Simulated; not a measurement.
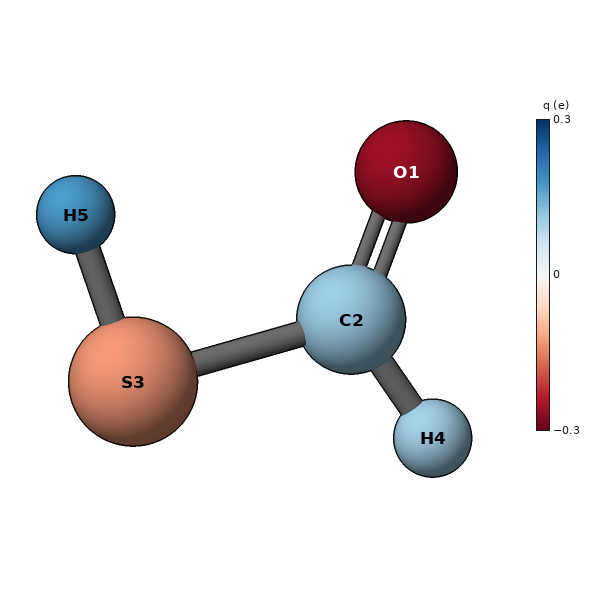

Atoms are coloured by their Mulliken charges. The geometry was computed by an optimisation with PBE0-D4/def2-TZVP. No frequency run is at hand to confirm it as a minimum. Properties computed with RKS PBE0-D4/def2-TZVP.

> Which atom carries the highest charge (most positive or least negative)?

H5 (0.18 e).

> And the lowest?

O1 (−0.26 e).

Give the Mulliken charges atom by atom.

| atom | value (e) |
| --- | --- |
| O1 | −0.26 |
| C2 | 0.11 |
| S3 | −0.14 |
| H4 | 0.11 |
| H5 | 0.18 |

Mulliken values depend strongly on the basis set and can even reverse the polarity of a bond.

Cost: the PBE0-D4/def2-TZVP relaxation behind this (5 atoms in its input) took 11 s of wall time on 2 threads of Arm Neoverse V1. The host was shared, and the program was a development build.
